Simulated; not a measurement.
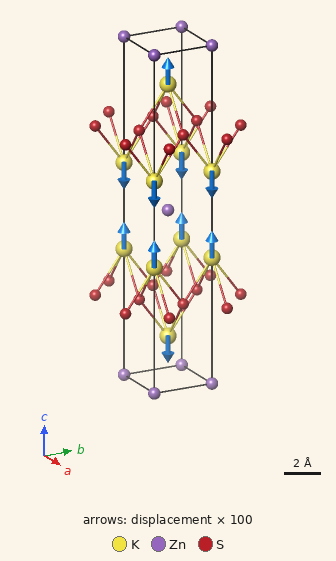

This is a relaxation of solid K2ZnS2 (built on the Bi2SeO2-139 type type). The starting structure is drawn; blue arrows show the displacements (the part carried along by the change of the cell is left out), magnified 100 times.

A ball-and-stick model of the conventional cell (2 times the calculation's cell), seen from a free direction. Lengths and directions refer to the drawn axes.

The calculation used DFT, r2SCAN+rVV10, plane waves, PAW. (plane-wave cutoff 500 eV; k-point mesh 8 × 8 × 8; occupations fermi dirac; smearing width 0.03 eV; no spin polarisation; cell and atoms relaxed; force threshold 0.01 eV/Å; at most 120 steps)

### Which element moves most?

Potassium: up to 0.016 Å, against 0.000 Å for sulfur.

### What happened in the run?

The energy falls by 2.8 meV per atom in 5 accepted moves (6 points after the start). Largest force component: 0.06 eV/Å at the start, 0.0006 eV/Å at the end. Pressure: 0.69 GPa at the start and 0.00 GPa at the end. At 1 point the geometry stayed and the basis and grid were re-selected for the new cell (energy shift of 0.1 meV per atom at most each time). The largest moves relative to the cell, 0.016 Å, are those of K atoms. S and Zn stay in place. The drawn cell changes as follows: a = b 3.688 → 3.757 Å (+1.9 %), c 20.246 → 19.947 Å (−1.5 %); the volume changes by +2.3 %. Near-neighbour distances that change, for instance: K–S 3.087 → 3.092 Å. The space group stays I4/mmm (No. 139). The run took 3.8 min on 2 threads of Arm Neoverse N1, with other jobs on the host, peak memory 0.97 GiB.
